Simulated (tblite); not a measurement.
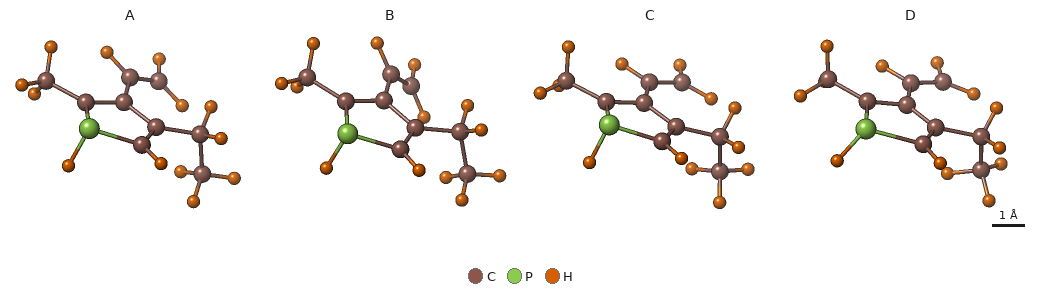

4 geometries from one relaxation of C9H13P, in shuffled order. The picture is a ball-and-stick view, seen from a free direction.

The calculation used tblite 0.8.0, GFN2-xTB geometry optimisation, gas phase. 

### Put them in the order of the run, from the start to the converged end.

D, C, A, B. They are steps 0, 36, 102, 156, at +41.3 kcal/mol, +2.30 kcal/mol, +0.87 kcal/mol relative to the last. The atom that moves furthest after the best rigid fit is an H atom (1.23 Å). Largest moves by element: H 1.23 Å, C 0.42 Å, P 0.17 Å. Some distances before and after: C–P 1.904 → 1.796 Å, C–C 1.354 → 1.458 Å, C–H 1.141 → 1.077 Å, C–H 1.147 → 1.093 Å. Among the angles between lasting bonds that change: C–P–H 130.6° → 95.7°, C–P–H 118.7° → 98.0°, C–C–H 134.8° → 122.5°. Groups turn about C–C by about 45°, C–C by about 40°, C–C by about 30°. After 156 geometry steps the energy has fallen by 41.3 kcal/mol.
